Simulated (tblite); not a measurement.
## Geometry relaxation of C$_{5}$H$_{12}$BFSi$_{2}$ (part 1 of 4)

- system: C$_{5}$H$_{12}$BFSi$_{2}$
- method: GFN2-xTB geometry optimisation, gas phase (tblite 0.8.0)

It belongs to a series of runs on one base structure; here: H on Si replaced by BMe2.

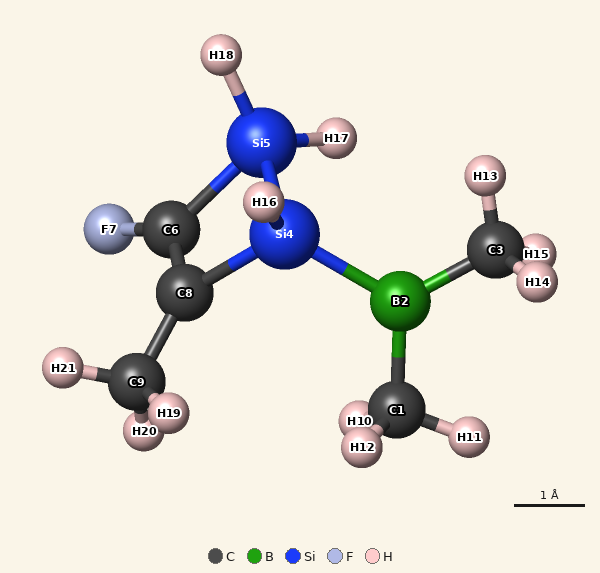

Figure 1. The structure as given in the input (ball-and-stick view, seen at a tilt; atoms are numbered from 1 in the order of the input).

Input file:
```
{"job": {"kind": "relax", "xc": "GFN2-xTB", "basis": "xTB"}, "charge": 0, "multiplicity": 1}
C     -1.599200    -1.136300     0.955200
B     -1.430300    -0.131700    -0.277500
C     -2.675100     0.604700    -0.887800
Si     0.343500     0.147000    -1.030000
Si     1.013600     2.004600    -0.689400
C      2.131900     1.067700     0.462100
F      3.107000     1.538500     1.288600
C      1.702400    -0.229700     0.214000
C      2.146700    -1.548000     0.766900
H     -1.009800    -0.776800     1.820900
H     -2.678500    -1.185700     1.252600
H     -1.266500    -2.149300     0.664000
H     -2.376300     1.253900    -1.728700
H     -3.410600    -0.143800    -1.258200
H     -3.164900     1.247400    -0.111100
H      0.591700    -0.374200    -2.362900
H      0.057800     2.863200     0.024300
H      1.746700     2.570800    -1.836500
H      1.539800    -2.363300     0.330500
H      2.011500    -1.543200     1.873200
H      3.209600    -1.698800     0.529300
```

The first line tells a small driver script what to run in tblite; the rest is the geometry in Å.

Run as:
```bash
OMP_NUM_THREADS=1 python <driver script> task.json out
```

The program's output:
```
step      E/eV     max force
  0    -709.75058   12.450
  1    -710.96977    2.065
  2    -711.14966    0.959
  3    -711.26638    0.586
  4    -711.31203    0.715
  5    -711.38966    0.920
  6    -711.45344    0.680
  7    -711.50824    0.481
  8    -711.54498    0.449
  9    -711.57808    0.556
 10    -711.61255    0.480
 11    -711.63772    0.277
 12    -711.65182    0.241
 13    -711.66137    0.242
 14    -711.66885    0.192
 15    -711.67504    0.162
 16    -711.67868    0.122
 17    -711.68127    0.122
 18    -711.68392    0.118
 19    -711.68655    0.140
 20    -711.68904    0.127
 21    -711.69137    0.124
 22    -711.69356    0.123
 23    -711.69566    0.107
 24    -711.69753    0.086
 25    -711.69900    0.090
 26    -711.70010    0.094
 27    -711.70099    0.071
 28    -711.70185    0.079
 29    -711.70286    0.094
 30    -711.70406    0.100
 31    -711.70534    0.096
 32    -711.70652    0.075
 33    -711.70761    0.110
 34    -711.70882    0.160
 35    -711.71040    0.175
 36    -711.71217    0.128
 37    -711.71364    0.071
 38    -711.71464    0.064
 39    -711.71536    0.079
 40    -711.71596    0.068
 41    -711.71650    0.049
 42    -711.71700    0.050
 43    -711.71762    0.082
 44    -711.71857    0.120
 45    -711.72011    0.145
 46    -711.72246    0.145
 47    -711.72532    0.114
 48    -711.72760    0.094
 49    -711.72900    0.083
 50    -711.73016    0.089
 51    -711.73138    0.086
 52    -711.73272    0.097
 53    -711.73418    0.092
 54    -711.73571    0.088
 55    -711.73737    0.098
 56    -711.73914    0.110
 57    -711.74063    0.114
 58    -711.74148    0.078
 59    -711.74206    0.057
 60    -711.74238    0.051
 61    -711.74270    0.045
 62    -711.74299    0.045
 63    -711.74329    0.041
 64    -711.74353    0.037
 65    -711.74376    0.051
 66    -711.74400    0.051
 67    -711.74430    0.045
 68    -711.74466    0.059
 69    -711.74509    0.057
 70    -711.74552    0.057
 71    -711.74590    0.047
 72    -711.74623    0.037
 73    -711.74653    0.041
 74    -711.74680    0.046
 75    -711.74707    0.046
 76    -711.74740    0.039
 77    -711.74783    0.043
 78    -711.74835    0.047
 79    -711.74886    0.048
 80    -711.74929    0.054
 81    -711.74967    0.049
 82    -711.75006    0.045
 83    -711.75052    0.053
 84    -711.75097    0.050
 85    -711.75140    0.061
 86    -711.75187    0.069
 87    -711.75253    0.064
 88    -711.75359    0.080
 89    -711.75457    0.073
 90    -711.75556    0.070
 91    -711.75665    0.092
 92    -711.75681    0.146
 93    -711.75869    0.096
 94    -711.75995    0.073
 95    -711.76161    0.073
 96    -711.76212    0.070
 97    -711.76320    0.055
 98    -711.76382    0.051
 99    -711.76426    0.051
100    -711.76480    0.053
101    -711.76542    0.062
102    -711.76619    0.070
103    -711.76707    0.079
104    -711.76807    0.073
105    -711.76921    0.078
106    -711.77021    0.116
107    -711.77180    0.108
108    -711.77369    0.103
109    -711.77539    0.079
110    -711.77638    0.090
111    -711.77747    0.083
112    -711.77870    0.118
113    -711.78001    0.136
114    -711.78187    0.107
115    -711.78439    0.161
116    -711.78682    0.148
117    -711.78937    0.148
118    -711.79247    0.114
119    -711.79356    0.205
120    -711.79556    0.064
121    -711.79622    0.064
122    -711.79733    0.079
123    -711.79813    0.094
124    -711.79962    0.083
125    -711.80090    0.106
126    -711.80216    0.116
127    -711.80322    0.089
128    -711.80424    0.134
129    -711.80520    0.095
130    -711.80592    0.091
131    -711.80640    0.066
132    -711.80698    0.052
133    -711.80747    0.038
134    -711.80771    0.039
135    -711.80802    0.043
136    -711.80834    0.051
137    -711.80870    0.039
138    -711.80906    0.051
139    -711.80948    0.040
140    -711.80981    0.041
141    -711.81005    0.036
142    -711.81022    0.034
143    -711.81038    0.044
144    -711.81054    0.026
145    -711.81073    0.025
146    -711.81088    0.028
147    -711.81105    0.038
148    -711.81128    0.041
149    -711.81148    0.034
150    -711.81165    0.031
151    -711.81176    0.025
152    -711.81183    0.021
153    -711.81189    0.019
154    -711.81195    0.018
155    -711.81202    0.015
156    -711.81206    0.014
157    -711.81212    0.016
158    -711.81216    0.018
159    -711.81220    0.017
160    -711.81223    0.012
161    -711.81224    0.009
```

Trajectory as extended XYZ (Å, eV, eV/Å), 39 of the 162 frames kept, from step=0 to step=161:
```
21
Properties=species:S:1:pos:R:3:forces:R:3 step=0 energy=-709.75058
C    -1.5992   -1.1363    0.9552   -0.8810   0.4540  -0.1390
B    -1.4303   -0.1317   -0.2775    0.0600  -0.8900   0.2560
C    -2.6751    0.6047   -0.8878   -0.2310   0.3030   0.0590
Si    0.3435    0.1470   -1.0300   -4.8330 -10.9440  -2.1150
Si    1.0136    2.0046   -0.6894    3.6090  11.8530   1.2150
C     2.1319    1.0677    0.4621   -0.1720  -1.9500  -0.0560
F     3.1070    1.5385    1.2886   -0.2310  -0.5750  -0.0470
C     1.7024   -0.2297    0.2140    1.4170   1.1680   0.9200
C     2.1467   -1.5480    0.7669   -0.0710   0.2100   0.3790
H    -1.0098   -0.7768    1.8209   -0.3010  -0.4600  -0.4690
H    -2.6785   -1.1857    1.2526    0.9620  -0.1900   0.0470
H    -1.2665   -2.1493    0.6640   -0.0960   0.5560   0.3980
H    -2.3763    1.2539   -1.7287   -0.4260  -0.2220   0.3090
H    -3.4106   -0.1438   -1.2582    0.3180   0.6840   0.3230
H    -3.1649    1.2474   -0.1111    0.1730  -0.6190  -0.7520
H     0.5917   -0.3742   -2.3629    0.1430  -0.3520  -0.3440
H     0.0578    2.8632    0.0243    0.2820   0.3800  -0.0850
H     1.7467    2.5708   -1.8365   -0.0360   0.4130   0.3310
H     1.5398   -2.3633    0.3305    0.4160   0.4490   0.2590
H     2.0115   -1.5432    1.8732    0.2250  -0.1490  -0.6970
H     3.2096   -1.6988    0.5293   -0.3270  -0.1220   0.2090
21
Properties=species:S:1:pos:R:3:forces:R:3 step=4 energy=-711.31203
C    -1.6309   -1.1233    0.9551   -0.1530  -0.0440   0.0210
B    -1.4590   -0.1866   -0.2785    0.2200  -0.1200  -0.3060
C    -2.6688    0.6073   -0.8838    0.0270  -0.0560  -0.0280
Si    0.3018    0.0177   -1.0334   -0.2450  -0.2940  -0.5770
Si    1.0608    2.1298   -0.6713   -0.2520   0.5760  -0.3400
C     2.1181    1.0432    0.4428    0.0290  -0.2440  -0.0270
F     3.0935    1.4871    1.2878   -0.0130  -0.3880   0.0780
C     1.7214   -0.2224    0.2173    0.0710   0.1600  -0.0460
C     2.1548   -1.5278    0.7776    0.0990  -0.0270   0.0540
H    -1.0260   -0.8013    1.7991    0.0150   0.0040   0.0440
H    -2.6583   -1.2014    1.2744   -0.2650  -0.1370   0.3280
H    -1.2750   -2.1176    0.6917   -0.0180  -0.1070   0.1320
H    -2.3989    1.2477   -1.7183   -0.0340   0.0500  -0.0540
H    -3.4042   -0.1090   -1.2429   -0.1870   0.0280  -0.0180
H    -3.1683    1.2236   -0.1409   -0.1030  -0.0100   0.0450
H     0.6123   -0.4147   -2.4167    0.0420  -0.2010   0.1970
H     0.0558    2.9312    0.0432    0.4270   0.3570  -0.0930
H     1.7736    2.6317   -1.8499    0.0130   0.4340   0.3410
H     1.5629   -2.3349    0.3449    0.0550   0.0640   0.0190
H     2.0258   -1.5534    1.8566    0.1030   0.0070   0.1390
H     3.1998   -1.7099    0.5447    0.1690  -0.0540   0.0900
21
Properties=species:S:1:pos:R:3:forces:R:3 step=8 energy=-711.54498
C    -1.6796   -1.1345    0.9649    0.1460  -0.1540   0.0090
B    -1.4695   -0.2540   -0.3292   -0.2380   0.1510   0.2440
C    -2.6704    0.5963   -0.8934   -0.2260  -0.0260  -0.0670
Si    0.2961   -0.0083   -1.1064   -0.0140   0.0810   0.2450
Si    1.0245    2.1752   -0.7199    0.2600  -0.2970   0.2130
C     2.1014    1.0354    0.4025   -0.1080  -0.1420  -0.0620
F     3.0789    1.3575    1.3049   -0.1270   0.0930  -0.1160
C     1.7140   -0.2298    0.1771   -0.0320   0.0730  -0.0960
C     2.1856   -1.5116    0.7925   -0.0730  -0.0350  -0.1060
H    -1.0404   -0.8093    1.7883   -0.0660   0.2020  -0.0590
H    -2.6950   -1.2384    1.3597    0.1860   0.1220  -0.1840
H    -1.2944   -2.1290    0.7462   -0.1460  -0.2460   0.0330
H    -2.4218    1.2547   -1.7240    0.0330  -0.0340   0.0050
H    -3.4463   -0.0824   -1.2413   -0.0930  -0.1240  -0.1440
H    -3.1847    1.2017   -0.1461    0.1840  -0.0180   0.1200
H     0.6480   -0.5080   -2.4420    0.0550  -0.1590  -0.0530
H     0.1508    3.0862    0.0409    0.2860   0.0790  -0.1320
H     1.8073    2.8011   -1.7912   -0.0380   0.2280   0.2250
H     1.5903   -2.3106    0.3595    0.0280  -0.2110   0.0500
H     2.0616   -1.5504    1.8785    0.0070   0.2330  -0.1140
H     3.2347   -1.7247    0.5781   -0.0230   0.1860  -0.0110
21
Properties=species:S:1:pos:R:3:forces:R:3 step=13 energy=-711.66137
C    -1.6775   -1.1633    0.9634   -0.0620   0.0520  -0.0340
B    -1.5026   -0.2618   -0.3212    0.1080  -0.1200  -0.1570
C    -2.7077    0.5758   -0.9039    0.0490  -0.0620   0.0460
Si    0.2712   -0.0148   -1.1124   -0.0040  -0.0190  -0.1120
Si    1.0559    2.1618   -0.7153   -0.0010   0.1640  -0.0610
C     2.0876    1.0038    0.3849   -0.0090  -0.0140  -0.0220
F     3.0503    1.3258    1.2913    0.0860   0.0640   0.0540
C     1.6989   -0.2539    0.1411   -0.0620   0.0190  -0.0180
C     2.1853   -1.5112    0.7755    0.0070  -0.0670   0.0110
H    -1.0533   -0.7729    1.7692    0.0670  -0.0420  -0.0540
H    -2.6866   -1.2305    1.3606   -0.1180   0.0310  -0.0350
H    -1.3327   -2.1837    0.7832    0.0310   0.0840   0.0410
H    -2.4322    1.2429   -1.7209   -0.0460  -0.0660   0.0290
H    -3.4912   -0.0892   -1.2710   -0.0290   0.0650   0.0510
H    -3.1625    1.1873   -0.1247   -0.0830  -0.0450  -0.0170
H     0.6664   -0.5820   -2.4345   -0.1150   0.0370   0.2100
H     0.2699    3.1732    0.0133    0.0760  -0.0810   0.0490
H     1.8191    2.9321   -1.7032    0.0870  -0.0270   0.0530
H     1.6160   -2.3490    0.3819    0.0520  -0.1190   0.0410
H     2.0734   -1.4892    1.8596   -0.0770   0.0850   0.0350
H     3.2432   -1.6842    0.5828    0.0430   0.0590  -0.1110
21
Properties=species:S:1:pos:R:3:forces:R:3 step=17 energy=-711.68127
C    -1.6853   -1.1609    0.9568   -0.0030  -0.0210  -0.0090
B    -1.5010   -0.2832   -0.3401   -0.0790   0.0250   0.0240
C    -2.7097    0.5618   -0.8993   -0.0580   0.0060  -0.0450
Si    0.2663   -0.0073   -1.1169   -0.0030   0.0490   0.0670
Si    1.0672    2.1698   -0.7205    0.0420  -0.0010   0.0080
C     2.0865    0.9966    0.3808    0.0110   0.0530  -0.0090
F     3.0509    1.3289    1.2888   -0.0150  -0.0500  -0.0460
C     1.6899   -0.2593    0.1347    0.0230   0.0260   0.0200
C     2.1848   -1.5154    0.7718    0.0030   0.0590   0.0040
H    -1.0474   -0.7711    1.7527   -0.0240   0.0250  -0.0230
H    -2.6992   -1.2197    1.3493    0.0030   0.0490  -0.0270
H    -1.3372   -2.1816    0.7982   -0.0030  -0.0260  -0.0070
H    -2.4424    1.2290   -1.7157    0.0030   0.0210  -0.0350
H    -3.5065   -0.0826   -1.2680   -0.0460  -0.0700   0.0310
H    -3.1691    1.1734   -0.1224    0.0120  -0.0510   0.0410
H     0.6525   -0.5963   -2.4092   -0.0150  -0.0510  -0.0990
H     0.3040    3.1798    0.0220   -0.0190  -0.0240   0.0960
H     1.8433    2.9564   -1.6804    0.1160  -0.0310  -0.0240
H     1.6340   -2.3770    0.3967    0.0410   0.0310   0.0290
H     2.0637   -1.4616    1.8550    0.0310  -0.0320  -0.0070
H     3.2459   -1.6628    0.5654   -0.0220   0.0150   0.0120
21
Properties=species:S:1:pos:R:3:forces:R:3 step=21 energy=-711.69137
C    -1.6921   -1.1630    0.9493    0.0030   0.0240  -0.0300
B    -1.5134   -0.2888   -0.3494    0.0700   0.0400  -0.0170
C    -2.7251    0.5528   -0.9065   -0.0010  -0.0460   0.0260
Si    0.2623    0.0032   -1.1143   -0.0180  -0.0120  -0.0850
Si    1.0828    2.1828   -0.7233   -0.0080  -0.0120  -0.0040
C     2.0881    1.0024    0.3747    0.0230  -0.0650   0.0080
F     3.0549    1.3199    1.2805    0.0720   0.0190   0.0270
C     1.6864   -0.2526    0.1334   -0.0360  -0.0250  -0.0200
C     2.1868   -1.5055    0.7723    0.0180   0.0000   0.0130
H    -1.0503   -0.7636    1.7371   -0.0390   0.0290   0.0000
H    -2.7082   -1.2027    1.3377    0.0190  -0.0370   0.0190
H    -1.3415   -2.1855    0.8045   -0.0620   0.0020  -0.0150
H    -2.4525    1.2243   -1.7204   -0.1150  -0.0380   0.0250
H    -3.5277   -0.0956   -1.2583   -0.0040   0.0020  -0.0310
H    -3.1715    1.1522   -0.1121    0.0040   0.0110  -0.0250
H     0.6355   -0.6130   -2.4108   -0.0400   0.0380   0.0450
H     0.3204    3.1737    0.0527    0.0300  -0.0230   0.0040
H     1.8894    2.9588   -1.6719    0.0300  -0.0320   0.0320
H     1.6530   -2.3831    0.4106   -0.0380   0.0830  -0.0390
H     2.0674   -1.4538    1.8551    0.0570   0.0060   0.0230
H     3.2463   -1.6459    0.5585    0.0370   0.0320   0.0430
21
Properties=species:S:1:pos:R:3:forces:R:3 step=25 energy=-711.69900
C    -1.6969   -1.1600    0.9384   -0.0190   0.0100   0.0290
B    -1.5133   -0.2850   -0.3583   -0.0430  -0.0370  -0.0070
C    -2.7396    0.5373   -0.9081   -0.0160   0.0220  -0.0090
Si    0.2579    0.0134   -1.1232    0.0480   0.0170   0.0740
Si    1.0969    2.1862   -0.7237    0.0370  -0.0230   0.0320
C     2.0955    0.9982    0.3719    0.0130   0.0450  -0.0030
F     3.0701    1.3134    1.2749   -0.0110  -0.0400  -0.0390
C     1.6801   -0.2517    0.1312    0.0560   0.0180   0.0340
C     2.1927   -1.4961    0.7755    0.0100  -0.0100   0.0020
H    -1.0610   -0.7507    1.7252    0.0180  -0.0150   0.0140
H    -2.7110   -1.1964    1.3310   -0.0310  -0.0080  -0.0130
H    -1.3586   -2.1880    0.8043    0.0080   0.0330  -0.0230
H    -2.4872    1.2135   -1.7217   -0.0560   0.0060  -0.0460
H    -3.5456   -0.1086   -1.2564    0.0100  -0.0260   0.0260
H    -3.1732    1.1374   -0.1078   -0.0400  -0.0010   0.0020
H     0.6145   -0.6191   -2.4090    0.0080   0.0140  -0.0460
H     0.3405    3.1630    0.0770    0.0360   0.0000  -0.0490
H     1.9325    2.9519   -1.6568   -0.0250  -0.0130   0.0400
H     1.6589   -2.3706    0.4123   -0.0140  -0.0190  -0.0170
H     2.0836   -1.4461    1.8598   -0.0020   0.0230   0.0040
H     3.2543   -1.6249    0.5632    0.0140   0.0040  -0.0040
21
Properties=species:S:1:pos:R:3:forces:R:3 step=30 energy=-711.70406
C    -1.7068   -1.1537    0.9365    0.0010   0.0020  -0.0280
B    -1.5225   -0.2858   -0.3666    0.0230   0.0730   0.0250
C    -2.7555    0.5320   -0.9130   -0.0180  -0.0220  -0.0040
Si    0.2625    0.0169   -1.1125   -0.0500  -0.0420  -0.0640
Si    1.1126    2.1828   -0.7185   -0.0100   0.0090  -0.0050
C     2.1090    0.9984    0.3729    0.0170  -0.0150   0.0020
F     3.0897    1.3016    1.2676    0.0670   0.0170   0.0350
C     1.6889   -0.2498    0.1356   -0.0290   0.0150  -0.0310
C     2.2008   -1.4920    0.7784    0.0110  -0.0140   0.0020
H    -1.0655   -0.7485    1.7221   -0.0390  -0.0130  -0.0010
H    -2.7232   -1.1944    1.3245    0.0150   0.0100   0.0070
H    -1.3665   -2.1798    0.7966    0.0020  -0.0030  -0.0090
H    -2.5301    1.2070   -1.7371   -0.0070  -0.0240   0.0130
H    -3.5563   -0.1284   -1.2450   -0.0180  -0.0290   0.0130
H    -3.1887    1.1267   -0.1071   -0.0140   0.0010  -0.0340
H     0.6027   -0.6120   -2.4149    0.0040   0.0630   0.0780
H     0.3635    3.1619    0.0786   -0.0090   0.0450  -0.0030
H     1.9568    2.9471   -1.6378    0.0160   0.0260  -0.0290
H     1.6638   -2.3631    0.4116    0.0220  -0.0390   0.0200
H     2.0935   -1.4362    1.8621   -0.0130  -0.0180   0.0200
H     3.2624   -1.6137    0.5654    0.0290  -0.0430  -0.0080
```

The GFN2-xTB geometry optimisation behind this (21 atoms in its input) took 2.8 s of wall time on one thread of Arm Neoverse N1, with a peak memory of 0.18 GiB. The host was shared, so the time is rough.
